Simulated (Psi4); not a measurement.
# PH₂ (charge −1): geometry relaxation (part 1 of 4)

System: PH₂ (phosphanide), charge −1, SMILES [PH2-].
Method: MP2/aug-pcseg-2, RHF (Psi4 1.11).

The geometry comes from this level: GFN2-xTB.

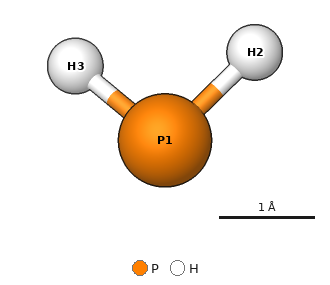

Fig. 1: The input geometry (ball-and-stick view, seen at a tilt; atoms are numbered from 1 in the order of the input). Bond lengths as drawn: H–P 1.35 Å.

### Input (job.py)
```python
import psi4

psi4.set_memory(1600000000)
psi4.set_num_threads(1)
psi4.set_output_file('h2p.out', False)

molecule = psi4.geometry("""
-1 1
P      0.94282216    -0.55478580     0.46307739
H      0.19953618     1.87124460     0.31205047
H     -1.14233944    -1.31647770    -0.77512786
units bohr
symmetry c1
""")

psi4.set_options({
    'basis': 'aug-pcseg-2',
    'reference': 'rhf',
    'puream': True,
    'scf_type': 'df',
    'num_frozen_docc': 5,
    'g_convergence': 'gau_tight',
    'geom_maxiter': 50,
})

e_tot = psi4.optimize("mp2", molecule=molecule)
print(f'total energy {e_tot:.8f} hartree = {e_tot * 27.211386:.5f} eV')
print(molecule.to_string(dtype='xyz', units='Angstrom'))
```

Machine: 1 thread of Intel Xeon @ 2.70GHz, 189 GiB of memory available, shared host.

Launched with:
```bash
python job.py
```

### Output
```
Psi4 1.11 release

gradient() will perform analytic gradient computation.

   => Loading Basis Set <=

    Name: AUG-PCSEG-2
    Role: ORBITAL
    Keyword: BASIS

         ---------------------------------------------------------
                                   SCF
                              RHF Reference
                        1 Threads,   1525 MiB Core
         ---------------------------------------------------------

  ==> Geometry <==

    Molecular point group: c1
    Full point group: Cs

    Geometry (in Bohr), charge = -1, multiplicity = 1:

       Center              X                  Y                   Z               Mass
    ------------   -----------------  -----------------  -----------------  -----------------
         P            0.096150064882    -0.051070233581    -0.000000000000    30.973761998420
         H           -0.627128561436     2.385684721080     0.000000000000     1.007825032230
         H           -2.327877645550    -0.816129282821     0.000000000000     1.007825032230

  Running in c1 symmetry.

  Rotational constants: A =     10.01872  B =      9.08879  C =      4.76556 [cm^-1]
  Rotational constants: A = 300353.79220  B = 272475.17287  C = 142868.03993 [MHz]
  Nuclear repulsion =   12.078193184962927

  Charge       = -1
  Multiplicity = 1
  Electrons    = 18
  Nalpha       = 9
  Nbeta        = 9

  ==> Algorithm <==

  SCF Algorithm Type is DF.
  DIIS enabled.
  MOM disabled.
  Fractional occupation disabled.
  Guess Type is SAD.
  Energy threshold   = 1.00e-10
  Density threshold  = 1.00e-10
  Integral threshold = 1.00e-12

  ==> Primary Basis <==

  Basis Set: AUG-PCSEG-2
    Blend: AUG-PCSEG-2
    Number of shells: 34
    Number of basis functions: 96
    Number of Cartesian functions: 109
    Spherical Harmonics?: true
    Max angular momentum: 3

   => Loading Basis Set <=

    Name: (AUG-PCSEG-2 AUX)
    Role: JKFIT
    Keyword: DF_BASIS_SCF

  ==> Integral Setup <==

  DFHelper Memory: AOs need 0.013 GiB; user supplied 1.118 GiB.
  SCF_SUBTYPE=INCORE selected. In-core MEM_DF algorithm will be used.
  Using in-core AOs.

  ==> MemDFJK: Density-Fitted J/K Matrices <==

    J tasked:                   Yes
    K tasked:                   Yes
    wK tasked:                   No
    Memory [MiB]:              1144
    Algorithm:                 Core
    Schwarz Cutoff:           1E-12
    Mask sparsity (%):       0.0000
    Fitting Condition:        1E-10

   => Auxiliary Basis Set <=

  Basis Set: (AUG-PCSEG-2 AUX)
    Blend: DEF2-UNIVERSAL-JKFIT
    Number of shells: 50
    Number of basis functions: 164
    Number of Cartesian functions: 195
    Spherical Harmonics?: true
    Max angular momentum: 4

  Minimum eigenvalue in the overlap matrix is 1.3846073482E-04.
  Reciprocal condition number of the overlap matrix is 2.0449906426E-05.
    Using symmetric orthogonalization.

  ==> Pre-Iterations <==

  SCF Guess: Superposition of Atomic Densities via on-the-fly atomic UHF (no occupation information).

   -------------------------
    Irrep   Nso     Nmo
   -------------------------
     A         96      96
   -------------------------
    Total      96      96
   -------------------------

  ==> Iterations <==

                           Total Energy        Delta E     RMS |[F,P]|

   @DF-RHF iter SAD:  -341.43363733430726   -3.41434e+02   0.00000e+00
   @DF-RHF iter   1:  -341.79901993350643   -3.65383e-01   3.19654e-03 ADIIS/DIIS
   @DF-RHF iter   2:  -341.86835596959168   -6.93360e-02   1.39661e-03 ADIIS/DIIS
   @DF-RHF iter   3:  -341.87795704034068   -9.60107e-03   2.33171e-04 ADIIS/DIIS
   @DF-RHF iter   4:  -341.87906676463979   -1.10972e-03   6.15644e-05 DIIS
   @DF-RHF iter   5:  -341.87917299612866   -1.06231e-04   1.15410e-05 DIIS
   @DF-RHF iter   6:  -341.87917757919001   -4.58306e-06   3.90578e-06 DIIS
   @DF-RHF iter   7:  -341.87917822234516   -6.43155e-07   1.24063e-06 DIIS
   @DF-RHF iter   8:  -341.87917827412656   -5.17814e-08   2.60409e-07 DIIS
   @DF-RHF iter   9:  -341.87917827564939   -1.52284e-09   5.00206e-08 DIIS
   @DF-RHF iter  10:  -341.87917827572448   -7.50902e-11   1.09966e-08 DIIS
   @DF-RHF iter  11:  -341.87917827572784   -3.35376e-12   2.36508e-09 DIIS
   @DF-RHF iter  12:  -341.87917827572795   -1.13687e-13   4.32014e-10 DIIS
   @DF-RHF iter  13:  -341.87917827572772    2.27374e-13   5.03471e-11 DIIS
  Energy and wave function converged.

  ==> Post-Iterations <==

    Orbital Energies [Eh]
    ---------------------

    Doubly Occupied:

       1A    -79.608074     2A     -7.196913     3A     -5.092464
       4A     -5.091742     5A     -5.090800     6A     -0.581337
       7A     -0.284720     8A     -0.166745     9A     -0.043485

    Virtual:

      10A      0.136005    11A      0.144735    12A      0.175466
      13A      0.189327    14A      0.192003    15A      0.267746
      16A      0.290775    17A      0.303652    18A      0.306927
      19A      0.334117    20A      0.335445    21A      0.342255
      22A      0.381300    23A      0.406776    24A      0.446634
      25A      0.463751    26A      0.464968    27A      0.490046
      28A      0.499205    29A      0.528235    30A      0.537295
      31A      0.546308    32A      0.547882    33A      0.591791
      34A      0.605906    35A      0.615190    36A      0.621746
      37A      0.638839    38A      0.652622    39A      0.674792
      40A      0.679392    41A      0.696940    42A      0.707625
      43A      0.732687    44A      0.734149    45A      0.739577
      46A      0.749136    47A      0.766882    48A      0.808298
      49A      0.808950    50A      0.942793    51A      1.066062
      52A      1.077380    53A      1.086820    54A      1.157973
      55A      1.360034    56A      1.371242    57A      1.573455
      58A      1.605083    59A      1.644962    60A      1.693757
      61A      1.979959    62A      2.003149    63A      2.095999
      64A      2.114068    65A      2.161855    66A      2.275504
      67A      2.350325    68A      2.381619    69A      2.486302
      70A      2.505156    71A      2.519001    72A      2.566696
      73A      2.985518    74A      3.072259    75A      3.973593
      76A      3.988876    77A      4.047349    78A      4.186062
      79A      4.365805    80A      4.409699    81A      4.470896
      82A      4.521069    83A      4.529982    84A      4.769954
      85A      4.909099    86A      4.983829    87A      4.984878
      88A      5.111399    89A      5.260884    90A      5.261857
      91A      5.262443    92A      5.533131    93A      5.668032
      94A      5.739435    95A      5.813779    96A     20.582723

    Final Occupation by Irrep:
              A
    DOCC [     9 ]
    NA   [     9 ]
    NB   [     9 ]

  @DF-RHF Final Energy:  -341.87917827572772

   => Energetics <=

    Nuclear Repulsion Energy =             12.0781931849629274
    One-Electron Energy =                -501.6021848653554116
    Two-Electron Energy =                 147.6448134046647738
    Total Energy =                       -341.8791782757277247

Computation Completed

Properties will be evaluated at   0.000000,   0.000000,   0.000000 [a0]

Properties computed using the SCF density matrix

 Multipole Moments:

 ------------------------------------------------------------------------------------
     Multipole            Electronic (a.u.)      Nuclear  (a.u.)        Total (a.u.)
 ------------------------------------------------------------------------------------

 L = 1.  Multiply by 2.5417464519 to convert [e a0] to [Debye]
 Dipole X            :          1.3041463           -1.5127552           -0.2086089
 Dipole Y            :         -0.6926728            0.8035019            0.1108291
 Dipole Z            :          0.0000000            0.0000000            0.0000000
 Magnitude           :                                                    0.2362219

 ------------------------------------------------------------------------------------

	total time  =          1 seconds =       0.02 minutes

  //>>>>>>>>>>>>>>>>>>>>>>>>>>>>>>>>>>>//
  //               DFMP2               //
  //<<<<<<<<<<<<<<<<<<<<<<<<<<<<<<<<<<<//

   => Loading Basis Set <=

    Name: (AUG-PCSEG-2 AUX)
    Role: RIFIT
    Keyword: DF_BASIS_MP2

	 --------------------------------------------------------
	                          DF-MP2
	      2nd-Order Density-Fitted Moller-Plesset Theory
	              RMP2 Wavefunction,   1 Threads

	 --------------------------------------------------------

   => Auxiliary Basis Set <=

  Basis Set: (AUG-PCSEG-2 AUX)
    Blend: DEF2-TZVPPD-RI
    Number of shells: 63
    Number of basis functions: 217
    Number of Cartesian functions: 267
    Spherical Harmonics?: true
    Max angular momentum: 4

	 --------------------------------------------------------
	                 NBF =    96, NAUX =   217
	 --------------------------------------------------------
	   CLASS    FOCC     OCC    AOCC    AVIR     VIR    FVIR
	   PAIRS       5       9       4      87      87       0
	 --------------------------------------------------------

  DFHelper Memory: AOs need 0.013 GiB; user supplied 1.118 GiB.
  SCF_SUBTYPE=INCORE selected. In-core MEM_DF algorithm will be used.
  Using in-core AOs.

         ------------------------------------------------------------
                                     CPHF
         ------------------------------------------------------------

  ==> Geometry <==

    Molecular point group: c1
    Full point group: Cs

    Geometry (in Bohr), charge = -1, multiplicity = 1:

       Center              X                  Y                   Z               Mass
    ------------   -----------------  -----------------  -----------------  -----------------
         P            0.096150064882    -0.051070233581    -0.000000000000    30.973761998420
         H           -0.627128561436     2.385684721080     0.000000000000     1.007825032230
         H           -2.327877645550    -0.816129282821     0.000000000000     1.007825032230

  Nuclear repulsion =   12.078193184962927
  Reference energy  = -341.879178275727725

  ==> Basis Set <==

  Basis Set: AUG-PCSEG-2
    Blend: AUG-PCSEG-2
    Number of shells: 34
    Number of basis functions: 96
    Number of Cartesian functions: 109
    Spherical Harmonics?: true
    Max angular momentum: 3

   Number of roots    =         1
   Preconditioning    =    JACOBI
   Convergence cutoff =     1E-06
   Maximum iterations =       100

   => Auxiliary Basis Set <=

  Basis Set: (AUG-PCSEG-2 AUX)
    Blend: DEF2-UNIVERSAL-JKFIT
    Number of shells: 50
    Number of basis functions: 164
    Number of Cartesian functions: 195
    Spherical Harmonics?: true
    Max angular momentum: 4

  ==> CPHF Iterations <==

  => Iterations <=

             Iter  Converged  Remaining    Residual
  CGR           1          0          1   1.590E-01
  CGR           2          0          1   2.596E-02
  CGR           3          0          1   7.781E-03
  CGR           4          0          1   2.502E-03
  CGR           5          0          1   5.952E-04
  CGR           6          0          1   7.038E-05
  CGR           7          0          1   2.606E-05
  CGR           8          0          1   6.299E-06
  CGR           9          0          1   1.345E-06
  CGR          10          1          0   1.481E-07

    CGRSolver converged.

  ==> DFCorrGrad: Density-Fitted Correlated Gradients <==

    Integrals threads:           1
    Memory [GiB]:            1.118
    Schwarz Cutoff:          0E+00
    Fitting Condition:       1E-10

   => Auxiliary Basis Set <=

  Basis Set: (AUG-PCSEG-2 AUX)
    Blend: DEF2-UNIVERSAL-JKFIT
    Number of shells: 50
    Number of basis functions: 164
    Number of Cartesian functions: 195
    Spherical Harmonics?: true
    Max angular momentum: 4

	-----------------------------------------------------------
	 ==================> DF-MP2 Energies <====================
	-----------------------------------------------------------
	 Reference Energy          =    -341.8791782757277247 [Eh]
	 Singles Energy            =      -0.0000000000000000 [Eh]
	 Same-Spin Energy          =      -0.0344295187486169 [Eh]
	 Opposite-Spin Energy      =      -0.1401918842787231 [Eh]
	 Correlation Energy        =      -0.1746214030273400 [Eh]
	 Total Energy              =    -342.0537996787550696 [Eh]
	-----------------------------------------------------------
	 ================> DF-SCS-MP2 Energies <==================
	-----------------------------------------------------------
	 SCS Same-Spin Scale       =       0.3333333333333333 [-]
	 SCS Opposite-Spin Scale   =       1.2000000000000000 [-]
	 SCS Same-Spin Energy      =      -0.0114765062495390 [Eh]
	 SCS Opposite-Spin Energy  =      -0.1682302611344677 [Eh]
	 SCS Correlation Energy    =      -0.1797067673840067 [Eh]
	 SCS Total Energy          =    -342.0588850431117294 [Eh]
	-----------------------------------------------------------

  -Total Gradient:
     Atom            X                  Y                   Z
    ------   -----------------  -----------------  -----------------
       1       -0.042701745328     0.022697103204    -0.000000000000
       2        0.007969290345    -0.036555409147     0.000000000000
       3        0.034732454983     0.013858305943     0.000000000000

	total time  =          1 seconds =       0.02 minutes

    			-----------------------------------------

    			 OPTKING 3.0: for geometry optimizations

    			        with contributions from

    			-----------------------------------------

	                            ===> Fragment 1 <==

	 Z (Atomic Numbers)          Masses                          Geom
	      15.000000            30.973762          0.09615006 -0.05107023 -0.00000000
	       1.000000             1.007825         -0.62712856  2.38568472  0.00000000
	       1.000000             1.007825         -2.32787765 -0.81612928  0.00000000

	 - Coordinate -           - BOHR/RAD -       - ANG/DEG -
	 R(1,2)           =         2.541831           1.345079
	 R(1,3)           =         2.541894           1.345112
	 B(2,1,3)         =         1.587979          90.984504

	        --- Internal Coordinate Step in ANG or DEG, aJ/ANG or AJ/DEG ---
	-------------------------------------------------------------------------------
	           Coordinate      Previous         Force          Change          New
	           ----------      --------        ------          ------        ------
	               R(1,2)       1.34508        0.30740        0.07292       1.41800
	               R(1,3)       1.34511        0.30725        0.07289       1.41800
	             B(2,1,3)      90.98450        0.00053        2.35829      93.34279
	-------------------------------------------------------------------------------

	                                 ==> Convergence Check <==

	Measures of convergence in internal coordinates in au.

	Criteria marked as inactive (o), active & met (*), and active & unmet ( ).

	----------------------------------------------------------------------------------------------~
	   Step    Total Energy     Delta E     Max Force     RMS Force      Max Disp      RMS Disp   ~
	----------------------------------------------------------------------------------------------~
	  Convergence Criteria              o    1.50e-05 *    1.00e-05 *    6.00e-05 *    4.00e-05 *~
	----------------------------------------------------------------------------------------------~
	     1    -342.05379968   -3.42e+02 o    3.73e-02      3.07e-02      1.38e-01      1.15e-01    ~
	----------------------------------------------------------------------------------------------

Next Geometry in Ang
	Fragment 1 (Ang)

	    P   0.0685894204  -0.0364439193  -0.0000000000
	    H  -0.3068354836   1.3309553383   0.0000000000
	    H  -1.2745954559  -0.4909636539   0.0000000000

    Structure for next step:
    Molecular point group: c1
    Full point group: Cs

    Geometry (in Bohr), charge = -1, multiplicity = 1:

    P            0.099217141740    -0.052701490512    -0.000000000000
    H           -0.610233107477     2.531308610481     0.000000000000
    H           -2.439034410323    -0.911619307387     0.000000000000

gradient() will perform analytic gradient computation.

  ==> Geometry <==

    Molecular point group: c1
    Full point group: Cs

    Geometry (in Bohr), charge = -1, multiplicity = 1:

       Center              X                  Y                   Z               Mass
    ------------   -----------------  -----------------  -----------------  -----------------
         P            0.099217141740    -0.052701490512    -0.000000000000    30.973761998420
         H           -0.610233107477     2.531308610481     0.000000000000     1.007825032230
         H           -2.439034410323    -0.911619307387     0.000000000000     1.007825032230

  Running in c1 symmetry.

  Rotational constants: A =      9.40871  B =      7.86041  C =      4.28258 [cm^-1]
  Rotational constants: A = 282066.14846  B = 235649.06597  C = 128388.39303 [MHz]
  Nuclear repulsion =   11.452063382836190

  Charge       = -1
  Multiplicity = 1
  Electrons    = 18
  Nalpha       = 9
  Nbeta        = 9

  ==> Algorithm <==
```

Timing: the Psi4 run behind this (3 atoms in its input) took 14 s on one thread of Intel Xeon at 2.7 GHz. The machine was shared with other jobs.
